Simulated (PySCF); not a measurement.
## Atomic calculation, with input and output: Dy

System: Dy, configuration 1s2 2s2 2p6 3s2 3p6 3d10 4s2 4p6 4d10 4f10 5s2 5p6 6s2, multiplicity 5.
Method: unrestricted LDA, x2c-TZVPPall plus 1 even-tempered diffuse shell per l, spin-free X2C-1e, Gaussian nucleus (PySCF).

**Input file**
```python
from pyscf import gto, scf, dft, mp, cc
import basis_set_exchange as bse
mol = gto.M(atom="Dy 0 0 0", charge=0, spin=4, symmetry="D2h",
            basis=gto.basis.parse(bse.get_basis("x2c-TZVPPall", elements=["Dy"], fmt="nwchem", augment_diffuse=1)),
            nucmod="G")
mf = dft.UKS(mol, xc="LDA,VWN").sfx2c1e()
mf.irrep_nelec = {'Ag': (10, 10), 'B1g': (2, 2), 'B2g': (2, 2), 'B3g': (2, 2), 'Au': (1, 0), 'B1u': (6, 4), 'B2u': (6, 6), 'B3u': (6, 5)}
mf.kernel()
```

The script is an equivalent of what the driver set up; the driver started from orbitals of its own, so the log can be shorter than this script's would be, and it computed the properties (radii, ⟨L²⟩, response) afterwards. It held the occupations shell by shell, which the script's counts by irreducible representation don't always enforce.

Hardware: 1 CPU thread, shared host.

**The program's output (extracts)**
```
damping factor = 0
level_shift factor = 0
DIIS = <class 'pyscf.scf.diis.CDIIS'>
diis_start_cycle = 1
diis_space = 10
diis_damp = 0
SCF conv_tol = 1e-09
SCF conv_tol_grad = None
number electrons alpha = 35  beta = 31
XC functionals = LDA,VWN
    P. A. M. Dirac.,  Math. Proc. Cambridge Philos. Soc. 26, 376 (1930)
    F. Bloch.,  Z. Phys. 57, 545 (1929)
    S. H. Vosko, L. Wilk, and M. Nusair.,  Can. J. Phys. 58, 1200 (1980)
cycle= 1 E= -12148.0613187635  delta_E= 0.0244  |g|= 0.886  |ddm|= 0.877
cycle= 2 E= -12147.6690215973  delta_E= 0.392  |g|= 2.18  |ddm|= 1.12
cycle= 3 E= -12148.1462975763  delta_E= -0.477  |g|= 0.135  |ddm|= 0.817
cycle= 4 E= -12148.1489181271  delta_E= -0.00262  |g|= 0.0292  |ddm|= 0.105
cycle= 5 E= -12148.1490545976  delta_E= -0.000136  |g|= 0.00172  |ddm|= 0.0281
cycle= 6 E= -12148.1490554148  delta_E= -8.17e-07  |g|= 1.19e-05  |ddm|= 0.00376
cycle= 7 E= -12148.149055415  delta_E= -2.24e-10  |g|= 3.06e-06  |ddm|= 8.39e-05
converged SCF energy = -12148.149055415  <S^2> = 6.0059783  2S+1 = 5.0023908
```

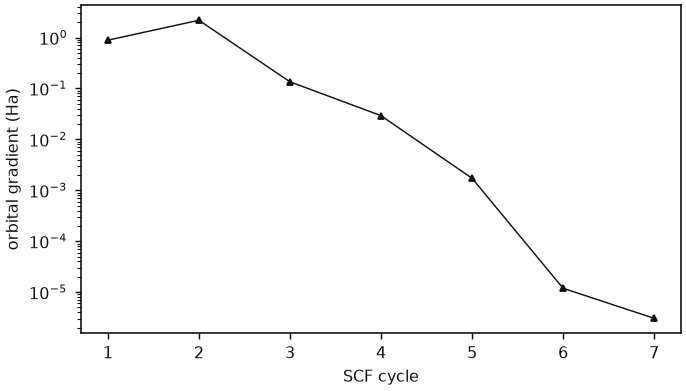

*Convergence: orbital gradient against the SCF cycle.*

The residual comes down, with one marked jump up, by a factor of about 2, at step 2. It goes from 0.89 to 3.1×10⁻⁶ in 7 steps.

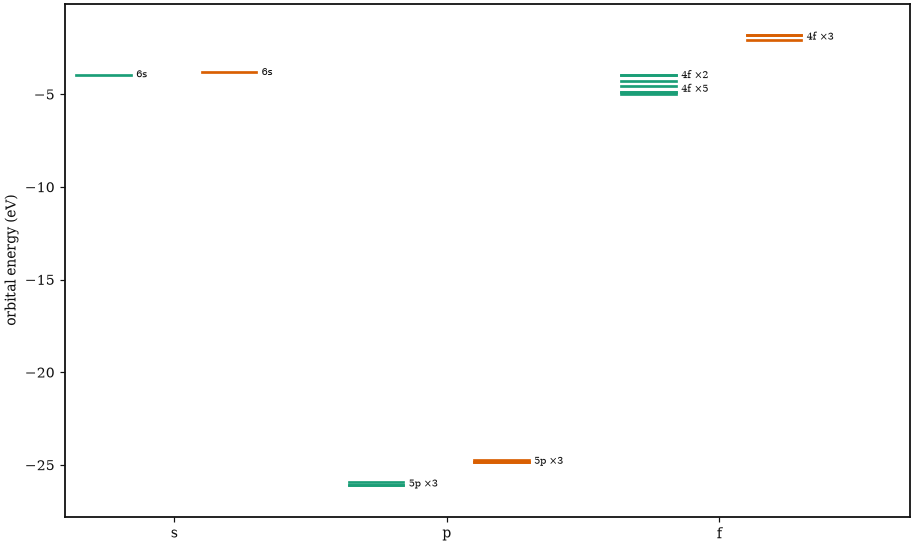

*Orbital energies of the mean field, from the top down to −26.1 eV, by angular momentum, α spin at the left of each column and β at the right; ×n counts the orbitals under one label.*

The highest filled orbital is 4f β at −1.81 eV, the lowest empty one f β at −1.61 eV.

**Key numbers**

```tsv
quantity	value
outcome	converged
total energy	−12148.1491 hartree
⟨S²⟩	6.006
⟨L²⟩	34.01
SCF iterations	7
CPU time	6.7 s (integrals apart)
```

**Notes**

⟨L²⟩ departs from that of the intended term, so the determinant mixes terms.
